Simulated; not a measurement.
# WO: a scan of the volume, part 2 of 2

This session on WO sets out to follow the energy without spin against volume.

DFT PBE+U, scalar-relativistic, plane waves, PAW. The steps go on from the part before.

### Step 8. V/V0 = 1.1, start: no spin polarisation

input.yaml reads:

```yaml
crystal:
  lattice:
    - [3.0224117041, 0.0, 0.0]
    - [0.0, 3.0224117041, 0.0]
    - [0.0, 0.0, 3.0224117041]
  atoms:
    - { symbol: W, position: [0.0, 0.0, 0.0] }
    - { symbol: O, position: [0.5, 0.5, 0.5] }
basis:
  ecutwfc: 420
kpoints:
  mp_grid: { grid: [14, 14, 14] }
hamiltonian:
  xc: pbe
  hubbard: { sites: [{ species: W, l: d, u_eff: 6.2 }] }
scf:
  occupations: { method: gaussian, width: 0.1 }
output:
  forces: true
  stress: true
  eigenvalues: true
  write_density: true
  write_potential: true
  elf: true
  volumetric_format: npy
```

Started as:

```
> dft run input.yaml --threads 1 --pin off --max-ram 2560MiB --backend cpu --events-out ev --progress --plain --runs-dir out
```

Output, cut to the lines that bear on the results:

```text
Warning: RAYON_NUM_THREADS=1 ignored (pool sized by the plan → 1); use --threads N
W: projections on atomic orbitals take those of the free atom [Kr 4d10 4f14] 5s2 5p6 5d4 6s2, of charge +0.00 (hamiltonian.pseudopotentials.projection_atoms); the dataset's partial waves leave at most 6.5e-5 of an orbital's norm unspanned inside its sphere
O: projections on atomic orbitals take those of the free atom [He] 2s2 2p4, of charge +0.00 (hamiltonian.pseudopotentials.projection_atoms); the dataset's partial waves leave at most 1.9e-8 of an orbital's norm unspanned inside its sphere
[...]
Pseudopotentials: kind: paw
Pseudopotential: W, paw, valence charge 14, recommended cutoff 420 eV (normal), W.paw
Pseudopotential: O, paw, valence charge 6, recommended cutoff 420 eV (normal), O.paw
Functional definition: PBE
[...]
Crystal: 2 atoms, lattice volume = 27.610 Å³
[...]
the search or the solves at the SCF's close seem to have found levels that the self-consistency loop had missed (the run counts 1). By its estimate they hold under 1e-12 electrons; where the run keeps them, the occupations were computed again with them
[...]
SCF converged after 11 iterations
Free energy (F): -10942.987863 eV
[...]
E sigma→0 (E₀):  -10942.986586 eV
Entropy (-TS):   -0.002555 eV (-1.278 meV/atom)
Fermi energy:    15.539832 eV
[...]
--- Forces (eV/Å), atoms counted from 1 ---
  atom   1  W     -0.00000000    -0.00000000     0.00000000
  atom   2  O      0.00000000    -0.00000000     0.00000000
[...]
--- Stress (GPa, compression-positive) ---
      -13.210839      -0.000000       0.000000
       -0.000000     -13.210839      -0.000000
        0.000000      -0.000000     -13.210839
  P = ⅓ Tr σ = -13.2108 GPa (-132.108 kbar)
--- Band table (eV; the first three rows and the last of 120) ---
  k-point 0: bands = ["-59.6394", "-23.6642", "-23.6642", "-23.6642", "-3.8145", "9.2158", "9.2158", "12.1045", "12.1045", "12.1045", "12.4948", "19.4398", "19.4398", "19.4398"]
[...]
Occupation matrices written to <dir>
```

Wall time 3.6 s (1 thread of Intel Xeon 6975P-C (Granite Rapids), shared host); peak memory 0.41 GiB.

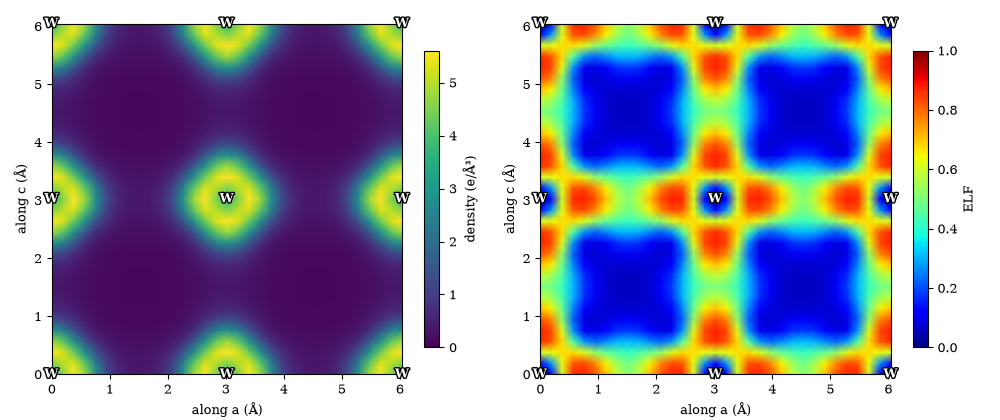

Density (left) and ELF (right) in a lattice plane of the grid's cell (edges 3.02 and 3.02 Å, at 0.000 of the third edge), which holds W. Only atoms in the plane are labelled. Both are smooth fields of the valence electrons: close to the nuclei they are not physical.

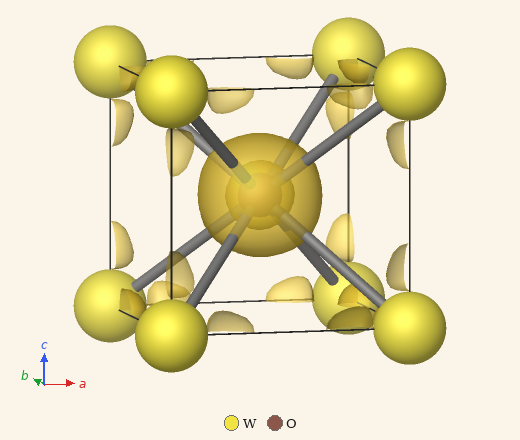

Surface of ELF = 0.76, drawn in one cell.

The highest ELF values outside the cores: 0.82 in the shell around O, 0.7 Å from O.

Result: -5471.4933 eV/atom at zero smearing, pressure -13.21 GPa and no gap on the mesh. The log warns that the count of filled bands differs between k-points.

### Step 9. V/V0 = 1.18, start: no spin polarisation

Changes to input.yaml since step 8:

```diff
@@ -2,5 +2,5 @@
   lattice:
-    - [3.0224117041, 0.0, 0.0]
-    - [0.0, 3.0224117041, 0.0]
-    - [0.0, 0.0, 3.0224117041]
+    - [3.0939744982, 0.0, 0.0]
+    - [0.0, 3.0939744982, 0.0]
+    - [0.0, 0.0, 3.0939744982]
   atoms:
@@ -21,5 +21 @@
   eigenvalues: true
-  write_density: true
-  write_potential: true
-  elf: true
-  volumetric_format: npy
```

Started as:

```
> dft run input.yaml --threads 1 --pin off --max-ram 2560MiB --backend cpu --events-out ev --progress --plain --runs-dir out
```

Output, cut to the lines that bear on the results:

```text
Warning: RAYON_NUM_THREADS=1 ignored (pool sized by the plan → 1); use --threads N
W: projections on atomic orbitals take those of the free atom [Kr 4d10 4f14] 5s2 5p6 5d4 6s2, of charge +0.00 (hamiltonian.pseudopotentials.projection_atoms); the dataset's partial waves leave at most 6.5e-5 of an orbital's norm unspanned inside its sphere
O: projections on atomic orbitals take those of the free atom [He] 2s2 2p4, of charge +0.00 (hamiltonian.pseudopotentials.projection_atoms); the dataset's partial waves leave at most 1.9e-8 of an orbital's norm unspanned inside its sphere
[...]
[... 4 set-up lines as earlier in the session ...]
[...]
Crystal: 2 atoms, lattice volume = 29.618 Å³
[...]
SCF iter  12: F=-10942.780213 eV  HF=-10942.780213 eV  |F-HF|=1.60e-10  |Δ(HF+E_count)|=   3.22e-7  Δρ=1.62e-6  dr2=4.53e-10  ethr=5.00e-10  ⟨swp⟩=3.8  Hψ=6419  notcnv=0
[...]
SCF converged after 12 iterations
Free energy (F): -10942.780213 eV
[...]
E sigma→0 (E₀):  -10942.778690 eV
Entropy (-TS):   -0.003046 eV (-1.523 meV/atom)
Fermi energy:    13.900765 eV
[...]
--- Forces (eV/Å), atoms counted from 1 ---
  atom   1  W     -0.00000000     0.00000000    -0.00000000
  atom   2  O      0.00000000    -0.00000000     0.00000000
[...]
--- Stress (GPa, compression-positive) ---
      -19.399045      -0.000000       0.000000
        0.000000     -19.399045       0.000000
        0.000000       0.000000     -19.399045
  P = ⅓ Tr σ = -19.3990 GPa (-193.990 kbar)
--- Band table (eV; the first three rows and the last of 120) ---
  k-point 0: bands = ["-61.0320", "-25.0735", "-25.0735", "-25.0735", "-4.6488", "8.1115", "8.1115", "10.9685", "11.0439", "11.0439", "11.0439", "17.9632", "17.9632", "17.9632"]
[...]
Occupation matrices written to <dir>
```

It took 3.4 s on 1 thread of Intel Xeon 6975P-C (Granite Rapids), shared host; peak memory 0.41 GiB.

This run gives -5471.3893 eV/atom at zero smearing, pressure -19.40 GPa and no gap on the mesh. The log warns that the count of filled bands differs between k-points.

### Step 10. What the volume changes

The cell is scaled evenly at fixed fractional positions; V0 is the volume of the base cell. Start: no spin polarisation.

```csv
V/V0,energy above the lowest (meV/atom),pressure (GPa)
0.80,351,54.8
0.86,150,32.1
0.92,42.7,14.5
0.96,10.9,6.6
1.00,0.00,0.0
1.04,9.59,-6.0
1.10,56.0,-13.2
1.18,160,-19.4
```

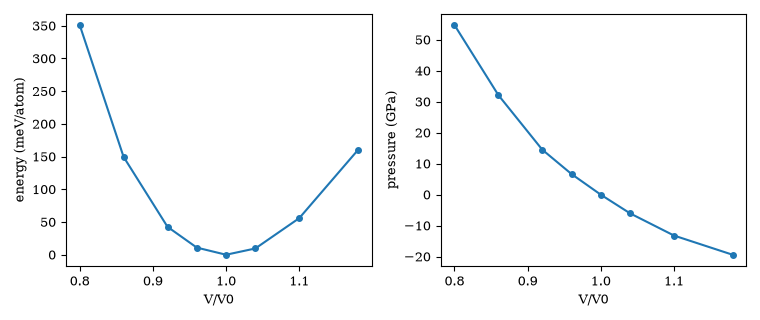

Energy above the lowest point and pressure against volume.

### Step 11. Outcome

What follows sums up all 2 parts.

```
                                  quantity        value
lowest point, start “no spin polarisation”  V/V0 = 1.00
```

**Reading.** For the start “no spin polarisation” the lowest point lies at V/V0 = 1.00. The pressure passes through zero near V/V0 = 1.000, about 12.55 Å³/atom. The runs treat W without spin-orbit coupling. The final runs have no spin polarisation, so a magnetic state may lie lower.
